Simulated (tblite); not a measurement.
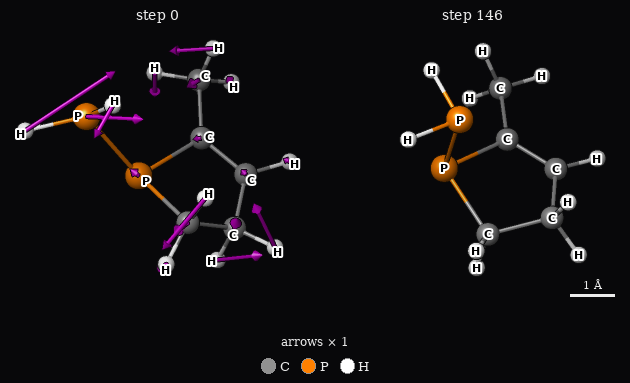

The structure of C₅H₁₀P₂ before (left) and after (right) a relaxation, at one scale. The purple arrows give the displacements, at their true length.

A ball-and-stick model, seen at a tilt.

All numbers below come from GFN2-xTB geometry optimisation, gas phase in tblite. 

**Describe what moved and what it gained.**

Over 146 geometry steps the energy falls by 41.2 kcal/mol. The atom that moves furthest after the best rigid fit is an H atom (2.52 Å). By element the largest moves are H 2.52 Å, P 1.54 Å, C 0.68 Å. Among the contacts that change: H–P 1.461 → 1.395 Å, C–C 1.433 → 1.496 Å, C–H 1.150 → 1.092 Å, C–H 1.124 → 1.080 Å. Among the angles between lasting bonds that change: P–P–H 114.7° → 92.3°, H–P–H 113.9° → 91.7°, P–P–H 112.1° → 92.7°. Among other motions, torsion angles change about C–C by about 75°, C–C by about 55°, C–P by about 45°.
